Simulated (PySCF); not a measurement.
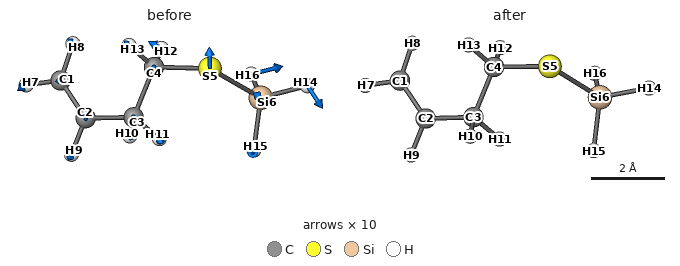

The structure of C4H10SSi before (left) and after (right) a relaxation, at one scale. The blue arrows give the displacements, magnified 10 times.

Style: ball-and-stick. Shown at a tilt.

The start comes from GFN2-xTB.

Computed with PBE0-D3(BJ)/def2-SVP geometry optimisation, gas phase (PySCF). 

**Describe what moved and what it gained.**

The energy falls by 0.107 eV in 4 geometry steps. The largest force component goes from 0.85 to 0.017 eV/Å. The atom that moves furthest after the best rigid fit is H16 (0.098 Å). Largest moves by element: H 0.098 Å, S 0.063 Å, Si 0.033 Å, C 0.016 Å. Among the contacts that change: Si6–H14 1.450 → 1.491 Å, Si6–H15 1.461 → 1.496 Å, C1–H7 1.077 → 1.093 Å, C1–C2 1.319 → 1.334 Å. Bond angles that change, for instance: S5–Si6–H15 110.0° → 113.6°, H14–Si6–H15 112.1° → 108.9°, S5–Si6–H16 106.8° → 109.8°.

Run time: the PBE0-D3(BJ)/def2-SVP geometry optimisation behind this (16 atoms in its input) took 33 s of wall time on one thread (processor not recorded).
